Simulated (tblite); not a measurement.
C$_{5}$H$_{11}$NOSi: geometry relaxation

System: C$_{5}$H$_{11}$NOSi.
Method: GFN2-xTB geometry optimisation, gas phase (tblite 0.8.0).

It belongs to a series of runs on one base structure; here: H on C replaced by NHSiH3.

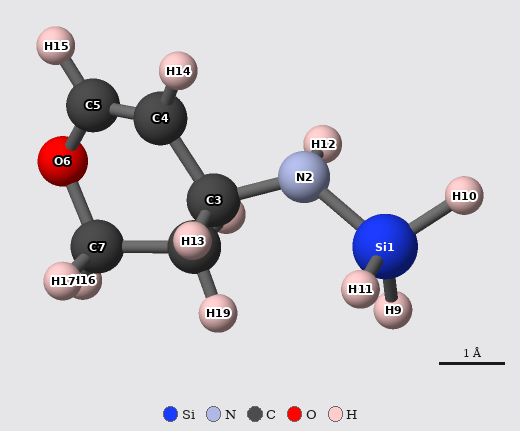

Figure 1. The starting structure (ball-and-stick view, seen at a tilt; atoms are numbered from 1 in the order of the input).

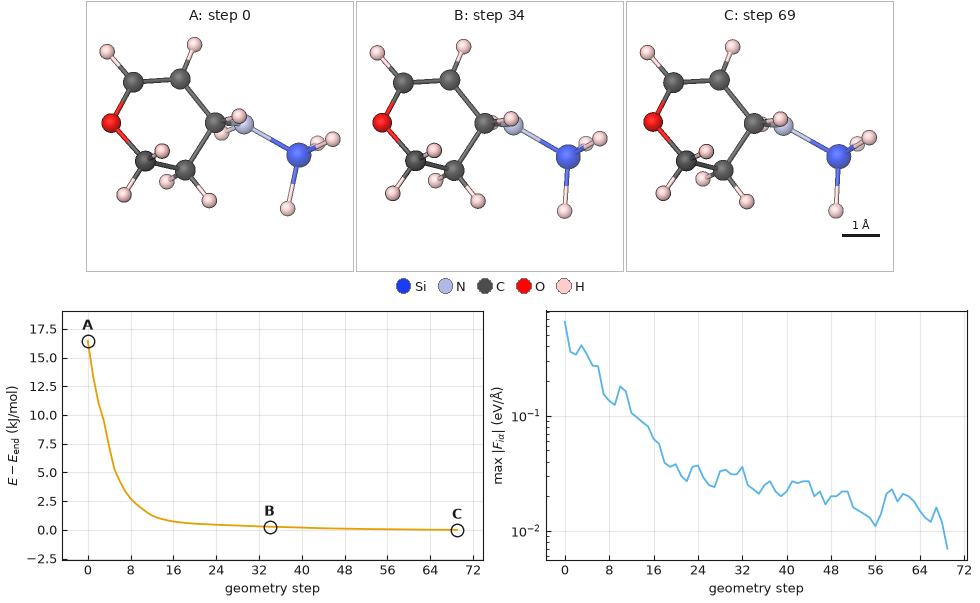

Figure 2. Frames of the relaxation (ball-and-stick view, seen at a tilt) above the curves, on which the letters mark them (steps are counted from 0).

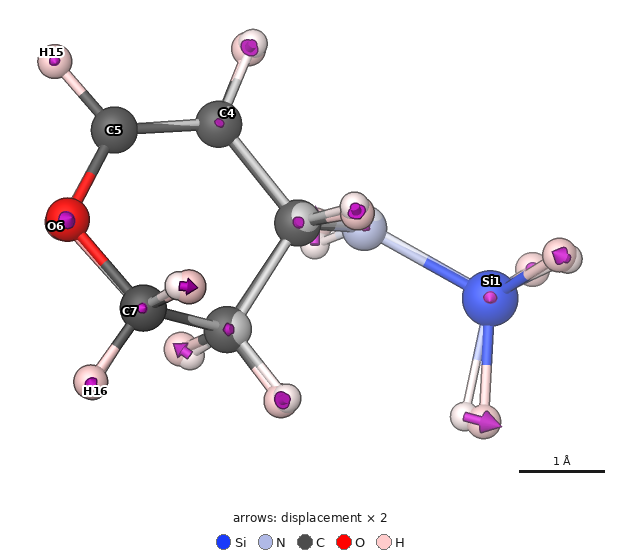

Figure 3. Start (faint) and end (solid) with the displacements as pink arrows, magnified 2 times (ball-and-stick view, seen at a tilt). The two geometries are laid on each other by the best rigid fit. The energy falls by 16.5 kJ/mol in 69 geometry steps. Largest force component: 0.66 eV/Å at the start, 0.007 eV/Å at the end. The largest moves after the best rigid fit, 0.25 Å, are those of H9 and H12. Largest moves by element: H 0.25 Å, O 0.13 Å, Si 0.07 Å, C 0.07 Å, N 0.05 Å. Distances before and after: O6–C7 1.433 → 1.416 Å, C5–O6 1.370 → 1.357 Å, Si1–H11 1.476 → 1.463 Å, C5–H15 1.093 → 1.081 Å. Among the angles that change: Si1–N2–H12 108.4° → 118.0°, N2–Si1–H9 106.7° → 115.7°, N2–C3–H13 111.1° → 106.5°. (Atoms are counted from 1 in the order of the input.)

These pictures come from the run below.

Input file
```
{"job": {"kind": "relax", "xc": "GFN2-xTB", "basis": "xTB"}, "charge": 0, "multiplicity": 1}
Si     2.894800    -0.420800     0.110100
N      1.474900     0.439000    -0.323100
C      0.187800     0.320000     0.346000
C     -0.644000     1.538900    -0.001500
C     -1.945700     1.444300    -0.285100
O     -2.691000     0.294600    -0.291000
C     -2.038000    -0.820000     0.329200
C     -0.570300    -0.942800    -0.072100
H      2.630200    -1.849300    -0.170500
H      3.984200     0.084000    -0.731800
H      3.142000    -0.204100     1.549500
H      1.343600     0.353500    -1.317000
H      0.307600     0.329600     1.443300
H     -0.150600     2.500700     0.001500
H     -2.552300     2.303800    -0.583400
H     -2.588400    -1.722100     0.045700
H     -2.137500    -0.724300     1.424700
H     -0.526600    -1.083200    -1.166000
H     -0.130700    -1.832500     0.390800
```

The first line tells a small driver script what to run in tblite; the rest is the geometry in Å.

Launch command:
```bash
OMP_NUM_THREADS=1 python <driver script> task.json out
```

Log
```
step      E/eV     max force
  0    -681.30872    0.687
  1    -681.34071    0.440
  2    -681.36467    0.384
  3    -681.38081    0.422
  4    -681.40446    0.363
  5    -681.42488    0.292
  6    -681.43548    0.277
  7    -681.44462    0.216
  8    -681.45105    0.161
  9    -681.45582    0.146
 10    -681.45969    0.195
 11    -681.46334    0.174
 12    -681.46636    0.115
 13    -681.46840    0.101
 14    -681.46977    0.089
 15    -681.47091    0.084
 16    -681.47182    0.065
 17    -681.47246    0.060
 18    -681.47297    0.047
 19    -681.47343    0.044
 20    -681.47379    0.044
 21    -681.47404    0.045
 22    -681.47425    0.035
 23    -681.47449    0.039
 24    -681.47474    0.040
 25    -681.47496    0.029
 26    -681.47513    0.034
 27    -681.47529    0.032
 28    -681.47546    0.036
 29    -681.47564    0.035
 30    -681.47583    0.035
 31    -681.47604    0.037
 32    -681.47625    0.042
 33    -681.47642    0.033
 34    -681.47654    0.027
 35    -681.47664    0.025
 36    -681.47677    0.028
 37    -681.47691    0.028
 38    -681.47704    0.025
 39    -681.47716    0.027
 40    -681.47730    0.027
 41    -681.47748    0.030
 42    -681.47765    0.029
 43    -681.47779    0.029
 44    -681.47790    0.028
 45    -681.47802    0.023
 46    -681.47813    0.022
 47    -681.47822    0.022
 48    -681.47828    0.024
 49    -681.47835    0.024
 50    -681.47843    0.024
 51    -681.47852    0.023
 52    -681.47861    0.019
 53    -681.47868    0.017
 54    -681.47874    0.015
 55    -681.47878    0.015
 56    -681.47881    0.014
 57    -681.47885    0.015
 58    -681.47890    0.021
 59    -681.47897    0.025
 60    -681.47903    0.024
 61    -681.47908    0.022
 62    -681.47912    0.021
 63    -681.47918    0.020
 64    -681.47923    0.017
 65    -681.47927    0.013
 66    -681.47929    0.014
 67    -681.47931    0.017
 68    -681.47933    0.013
 69    -681.47934    0.007
```

Trajectory as extended XYZ (Å, eV, eV/Å), 6 of the 70 frames kept, from step=0 to step=69
```
19
Properties=species:S:1:pos:R:3:forces:R:3 step=0 energy=-681.30872
Si    2.8948   -0.4208    0.1101    0.1140  -0.3530   0.4390
N     1.4749    0.4390   -0.3231   -0.1320   0.0080   0.3280
C     0.1878    0.3200    0.3460   -0.0560   0.5000  -0.1690
C    -0.6440    1.5389   -0.0015   -0.6550  -0.1970  -0.0680
C    -1.9457    1.4443   -0.2851    0.1340   0.0330  -0.1470
O    -2.6910    0.2946   -0.2910    0.5960  -0.0970   0.3060
C    -2.0380   -0.8200    0.3292   -0.2300   0.1430   0.0870
C    -0.5703   -0.9428   -0.0721   -0.2060  -0.1980  -0.1650
H     2.6302   -1.8493   -0.1705    0.3290  -0.0350   0.1350
H     3.9842    0.0840   -0.7318   -0.1490  -0.0160   0.0540
H     3.1420   -0.2041    1.5495   -0.0660  -0.0430  -0.2830
H     1.3436    0.3535   -1.3170   -0.2850   0.3490  -0.2970
H     0.3076    0.3296    1.4433    0.4060  -0.1660  -0.2680
H    -0.1506    2.5007    0.0015   -0.0470  -0.2080  -0.0520
H    -2.5523    2.3038   -0.5834    0.1960  -0.3500   0.1380
H    -2.5884   -1.7221    0.0457   -0.0840   0.1590  -0.1870
H    -2.1375   -0.7243    1.4247    0.1260   0.1320  -0.1420
H    -0.5266   -1.0832   -1.1660    0.0710   0.1960   0.3000
H    -0.1307   -1.8325    0.3908   -0.0610   0.1430  -0.0100
19
Properties=species:S:1:pos:R:3:forces:R:3 step=14 energy=-681.46977
Si    2.8597   -0.4762    0.1097    0.0190  -0.0020   0.0340
N     1.4619    0.4101   -0.3507    0.0180   0.0340   0.0140
C     0.1913    0.3231    0.3337   -0.0060  -0.0040   0.0010
C    -0.6575    1.5246    0.0129    0.0030  -0.0120  -0.0880
C    -1.9460    1.4284   -0.2899    0.0130  -0.0230  -0.0230
O    -2.6866    0.2917   -0.2634   -0.0130   0.0010  -0.0030
C    -2.0467   -0.8179    0.3396   -0.0470   0.0290   0.0360
C    -0.5850   -0.9402   -0.0673   -0.0380  -0.0470  -0.0310
H     2.7874   -1.9380   -0.0725   -0.0040   0.0230  -0.0120
H     3.9188    0.0809   -0.7253    0.0070  -0.0140  -0.0320
H     3.0701   -0.2132    1.5332   -0.0390   0.0190   0.0070
H     1.3244    0.5717   -1.3383    0.0160   0.0370  -0.0060
H     0.4190    0.2974    1.4057   -0.0170  -0.0200   0.0530
H    -0.1604    2.4781   -0.0358    0.0260   0.0010   0.0190
H    -2.5493    2.2727   -0.5959    0.0260  -0.0240   0.0320
H    -2.6221   -1.6964    0.0361    0.0130   0.0190  -0.0300
H    -2.1208   -0.7128    1.4298    0.0290   0.0060   0.0620
H    -0.5216   -1.0489   -1.1516   -0.0340  -0.0050  -0.0630
H    -0.1464   -1.8259    0.3894    0.0280  -0.0160   0.0310
19
Properties=species:S:1:pos:R:3:forces:R:3 step=28 energy=-681.47546
Si    2.8629   -0.4705    0.1197   -0.0120   0.0030  -0.0120
N     1.4659    0.4135   -0.3442    0.0030   0.0000  -0.0100
C     0.1879    0.3124    0.3237    0.0330  -0.0110  -0.0090
C    -0.6512    1.5174   -0.0036    0.0170  -0.0190  -0.0040
C    -1.9426    1.4267   -0.2903   -0.0110  -0.0120  -0.0140
O    -2.6876    0.2938   -0.2484   -0.0260  -0.0030   0.0170
C    -2.0471   -0.8176    0.3506    0.0080   0.0060  -0.0040
C    -0.5919   -0.9509   -0.0814    0.0200   0.0120  -0.0040
H     2.7905   -1.9300   -0.0704   -0.0070  -0.0060   0.0200
H     3.9198    0.0684   -0.7314    0.0080   0.0130   0.0140
H     3.0451   -0.1939    1.5445    0.0110  -0.0070  -0.0020
H     1.3472    0.6214   -1.3256   -0.0040  -0.0050   0.0160
H     0.4012    0.2787    1.4007   -0.0140  -0.0050  -0.0110
H    -0.1421    2.4647   -0.0533   -0.0080   0.0070  -0.0020
H    -2.5443    2.2724   -0.5912   -0.0020   0.0020   0.0040
H    -2.6311   -1.6914    0.0511   -0.0020   0.0070   0.0110
H    -2.1002   -0.7106    1.4434    0.0060  -0.0020  -0.0050
H    -0.5468   -1.0600   -1.1681   -0.0090   0.0190   0.0090
H    -0.1456   -1.8353    0.3734   -0.0110   0.0020  -0.0130
19
Properties=species:S:1:pos:R:3:forces:R:3 step=41 energy=-681.47748
Si    2.8658   -0.4689    0.1317    0.0220  -0.0130   0.0160
N     1.4708    0.4087   -0.3452    0.0140   0.0170   0.0100
C     0.1888    0.3058    0.3098   -0.0240   0.0140   0.0000
C    -0.6510    1.5107   -0.0187   -0.0170   0.0120  -0.0090
C    -1.9478    1.4230   -0.2855    0.0170   0.0010   0.0020
O    -2.6979    0.2944   -0.2188    0.0000   0.0170   0.0100
C    -2.0427   -0.8175    0.3631   -0.0080   0.0110  -0.0010
C    -0.5984   -0.9489   -0.1046   -0.0150  -0.0060   0.0000
H     2.7823   -1.9299   -0.0413    0.0100  -0.0030  -0.0050
H     3.9323    0.0722   -0.7069   -0.0110  -0.0110   0.0030
H     3.0550   -0.1922    1.5564   -0.0120   0.0080  -0.0020
H     1.3647    0.6389   -1.3218   -0.0020  -0.0120  -0.0270
H     0.3913    0.2658    1.3885   -0.0040  -0.0060   0.0000
H    -0.1420    2.4572   -0.0866   -0.0030  -0.0030   0.0010
H    -2.5489    2.2699   -0.5859    0.0020  -0.0180   0.0100
H    -2.6360   -1.6901    0.0780    0.0110   0.0050   0.0160
H    -2.0649   -0.7100    1.4568   -0.0150  -0.0110  -0.0050
H    -0.5810   -1.0354   -1.1934    0.0130   0.0070  -0.0110
H    -0.1502   -1.8444    0.3238    0.0210  -0.0080  -0.0060
19
Properties=species:S:1:pos:R:3:forces:R:3 step=55 energy=-681.47878
Si    2.8659   -0.4722    0.1467   -0.0060   0.0030   0.0020
N     1.4757    0.4071   -0.3460    0.0030   0.0000  -0.0120
C     0.1875    0.3092    0.2994    0.0130   0.0010  -0.0080
C    -0.6521    1.5142   -0.0304    0.0060   0.0010   0.0010
C    -1.9528    1.4244   -0.2744   -0.0030   0.0010   0.0000
O    -2.7036    0.2979   -0.1883    0.0000  -0.0030   0.0050
C    -2.0366   -0.8185    0.3715    0.0030  -0.0040   0.0020
C    -0.6010   -0.9412   -0.1239    0.0070   0.0010  -0.0030
H     2.7935   -1.9349   -0.0210   -0.0050   0.0040   0.0050
H     3.9363    0.0610   -0.6909    0.0020   0.0010   0.0020
H     3.0369   -0.1814    1.5699   -0.0010   0.0000   0.0080
H     1.3758    0.6111   -1.3299   -0.0100   0.0010   0.0000
H     0.3813    0.2639    1.3795    0.0050   0.0040  -0.0080
H    -0.1446    2.4598   -0.1138    0.0080   0.0010   0.0020
H    -2.5596    2.2681   -0.5701   -0.0030   0.0060   0.0040
H    -2.6325   -1.6903    0.0913   -0.0040  -0.0020  -0.0050
H    -2.0405   -0.7222    1.4662   -0.0070  -0.0040   0.0050
H    -0.6008   -1.0047   -1.2148    0.0000  -0.0080  -0.0010
H    -0.1386   -1.8420    0.2785   -0.0070  -0.0020   0.0000
19
Properties=species:S:1:pos:R:3:forces:R:3 step=69 energy=-681.47934
Si    2.8627   -0.4686    0.1543    0.0050   0.0000   0.0020
N     1.4773    0.4045   -0.3612    0.0000  -0.0030   0.0030
C     0.1904    0.3094    0.2861   -0.0040   0.0010   0.0010
C    -0.6489    1.5159   -0.0374   -0.0010   0.0000  -0.0060
C    -1.9534    1.4283   -0.2616    0.0010   0.0000   0.0070
O    -2.7049    0.3030   -0.1651    0.0000   0.0000  -0.0030
C    -2.0333   -0.8211    0.3742    0.0000   0.0030  -0.0010
C    -0.6014   -0.9402   -0.1334   -0.0030   0.0010  -0.0010
H     2.7890   -1.9325    0.0008    0.0020  -0.0030  -0.0010
H     3.9438    0.0575   -0.6734    0.0020   0.0000   0.0000
H     3.0147   -0.1679    1.5781    0.0020   0.0050  -0.0010
H     1.3775    0.5971   -1.3473   -0.0010   0.0000   0.0000
H     0.3874    0.2645    1.3654    0.0020  -0.0010   0.0010
H    -0.1386    2.4593   -0.1291   -0.0020   0.0020   0.0020
H    -2.5638    2.2734   -0.5467    0.0020  -0.0030   0.0020
H    -2.6323   -1.6886    0.0857    0.0020   0.0040   0.0020
H    -2.0302   -0.7406    1.4703   -0.0030  -0.0020  -0.0030
H    -0.6095   -1.0023   -1.2244   -0.0020  -0.0040  -0.0010
H    -0.1362   -1.8419    0.2639   -0.0030   0.0010  -0.0010
```

Key numbers

| quantity | value |
| --- | --- |
| outcome | converged |
| total energy | −681.4793 eV |
| hardware | 1 CPU thread, shared host |
| wall time | 0.79 s |
| peak memory | 0.18 GiB |

Hardware: one thread of Arm Neoverse N1. The machine was shared with other jobs.
